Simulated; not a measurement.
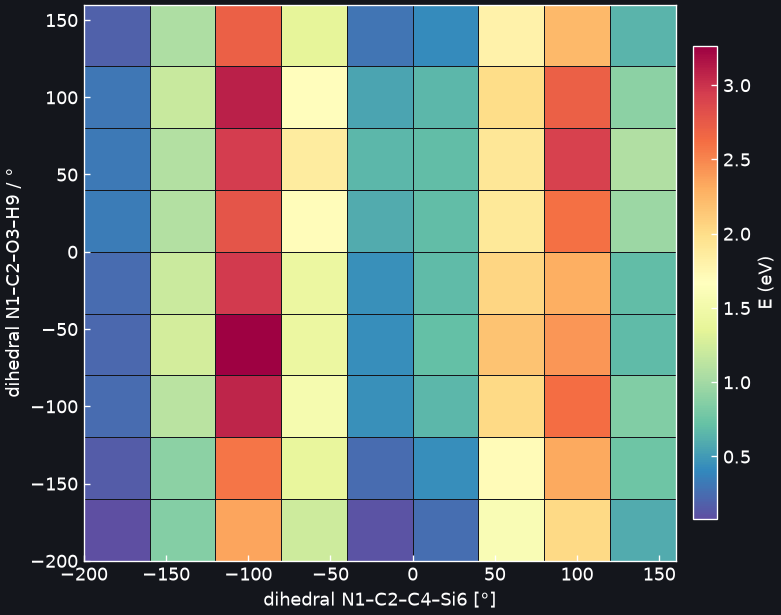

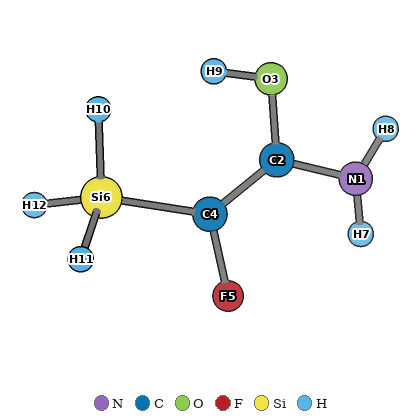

Energy landscape of C2H6FNOSi, SMILES NC(O)=C(F)[SiH3]. Coordinates scanned: (1) dihedral N1–C2–C4–Si6; (2) dihedral N1–C2–O3–H9. Nothing is relaxed (all other coordinates rigid). Grid: 9 × 9 points. Points are written as (first, second). All energies are given in eV relative to the relaxed molecule at the same level. Energies and slopes of some neighbouring points disagree (a jump in structure or state, or too coarse a mesh). The dihedral twists a double bond; near 90° a spin-restricted reference is unreliable. These are results of an electronic-structure code, RKS B3LYP-D4/def2-SVP, not measurements.

In the figure: one coloured cell a grid point. The second picture is the structure at the lowest point.

### Describe this landscape.

The lowest grid point is at (−180°, −180°), 0.08 eV from the relaxed molecule at the same level. Some other grid points that lie below all their computed neighbours, which need not make them true minima: (−20°, −180°) (0.028 eV higher); (−180°, −60°) (0.14 eV higher); (−20°, −60°) (0.35 eV higher). The highest grid point, (−100°, −60°), lies 3.18 eV above the lowest.

Grid values (eV):

```
dihedral N1–C2–O3–H9 ↓, dihedral N1–C2–C4–Si6 →  −180  −140  −100   −60   −20    20    60   100   140
                                            140  0.19  1.05  2.71  1.36  0.30  0.42  1.80  2.24  0.64
                                            100  0.30  1.19  3.10  1.69  0.56  0.66  2.00  2.70  0.89
                                             60  0.33  1.07  2.95  1.86  0.66  0.69  1.91  2.92  1.06
                                             20  0.33  1.07  2.79  1.70  0.60  0.69  1.90  2.61  0.97
                                            −20  0.25  1.20  2.96  1.42  0.45  0.68  2.04  2.30  0.69
                                            −60  0.22  1.25  3.26  1.43  0.43  0.71  2.17  2.42  0.68
                                           −100  0.25  1.11  3.06  1.54  0.44  0.66  2.03  2.62  0.85
                                           −140  0.16  0.90  2.58  1.38  0.24  0.44  1.72  2.33  0.76
                                           −180  0.08  0.85  2.35  1.22  0.11  0.27  1.59  2.03  0.59
```

Each point was launched as `dft run input.yaml --threads 1 --pin off --max-ram 2560MiB --backend cpu --events-out ev --progress --plain --runs-dir out`. Time for the 81 points that were run: 11 min on 1 thread of Arm Neoverse V1, on a shared host.
